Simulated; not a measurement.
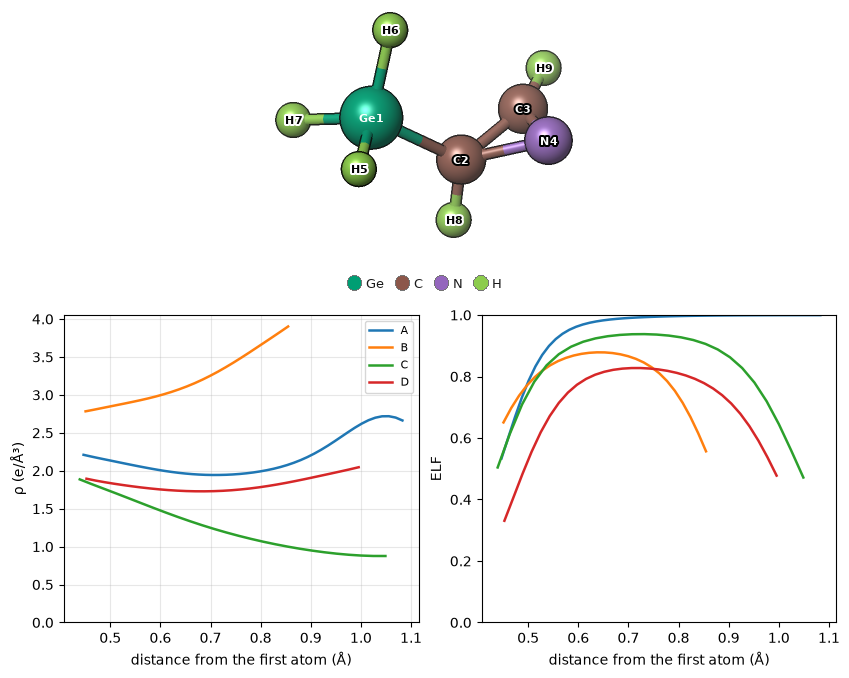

The picture shows: C$_{2}$H$_{5}$GeN (SMILES [GeH3][CH]1C=N1). Electron density and electron localisation function along straight lines between neighbouring atoms. The curves leave out the atomic cores. The structure is drawn too.

Geometry: PBE0-D4/def2-TZVP.

These are results of an electronic-structure code, RKS PBE0-D4/def2-TZVPP, not measurements.

The calculation's input:

```
crystal:
  periodic: [false, false, false]
  atoms:
    - {symbol: Ge, position_ang: [-0.731041, 1.078923, -0.135630]}
    - {symbol: C, position_ang: [0.651712, -0.289032, -0.292771]}
    - {symbol: C, position_ang: [0.710266, -1.463804, 0.551803]}
    - {symbol: N, position_ang: [0.221079, -1.754965, -0.553477]}
    - {symbol: H, position_ang: [-1.257928, 1.469445, -1.526261]}
    - {symbol: H, position_ang: [-1.880934, 0.518585, 0.716950]}
    - {symbol: H, position_ang: [-0.150433, 2.333751, 0.541892]}
    - {symbol: H, position_ang: [1.565217, 0.003635, -0.809744]}
    - {symbol: H, position_ang: [0.960464, -1.942737, 1.490136]}
basis:
  gaussian: {orbitals: def2-TZVPP}
hamiltonian: {xc: pbe0, dispersion: d4}
output: {orbitals: {seedname: orbitals}}
```

Run with:

```sh
dft run in.yaml --threads 2 --pin off --events-out ev --progress --plain --max-ram 4352MiB
```

**Which curve belongs to which contact (C–C, C–Ge, C–H and C–N)? The first atom named is at distance zero.**

Curve A: C–H (1.08 Å): ρ is about 2.1 e/Å³ halfway; the ELF climbs to about 1 towards the hydrogen, as it does in any bond to H: an ordinary covalent bond to hydrogen. Curve B: C–N (1.24 Å): ρ at the midpoint is about 3 e/Å³; the ELF peaks at about 0.90 between the atoms: a multiple bond. Curve C: C–Ge (1.95 Å): the density is about 0.89 e/Å³ at the midpoint; the ELF peaks at about 0.95 in the valence shell of C, 0.7 Å from its nucleus, and is about 0.70 at the midpoint. Curve D: C–C (1.45 Å): ρ at the midpoint is about 1.7 e/Å³; the ELF peaks at about 0.85 between the atoms, as expected for localised, covalent bonding.

Timing: the PBE0-D4/def2-TZVPP single point behind this (9 atoms in its input) took 3.9 s of wall time on 2 threads of Arm Neoverse V1. The host was shared, and the program was a development build.
